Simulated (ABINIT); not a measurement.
# How the atoms of AlH₃ vibrate

AlH₃ (space group Pm3̄m, No. 221); a = 3.387 Å. Drawn is one of the zone-centre modes. The arrows give direction and relative size of each atom's displacement. Modes computed with LDA in ABINIT, at the computed lattice constants.

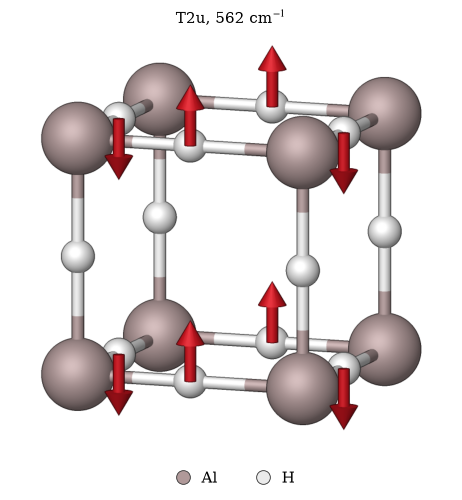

The T2u mode at 562 cm⁻¹ is threefold, so the motion can also point elsewhere; in it the Al atom stays at rest and the H atoms move.

This is a hypothetical crystal: its structure was drawn up for calculations, not measured.

Wall times in the study that this comes from, which may hold more runs than are used here (ABINIT, LDA, AlH3, 4 atoms, k-mesh 8×8×8, cutoff 31 Ha), on shared hosts:

| run | hardware | wall time |
| --- | --- | --- |
| single point | 4 MPI ranks of Arm Neoverse V1 | 6.4 s |
| zone-centre linear response | 4 MPI ranks of Arm Neoverse V1 | 30 s |
| zone-centre analysis | 1 thread of Arm Neoverse V1 | 0.52 s |

Each time is that of one step. Some steps read the files of earlier runs, which need not all be listed here.
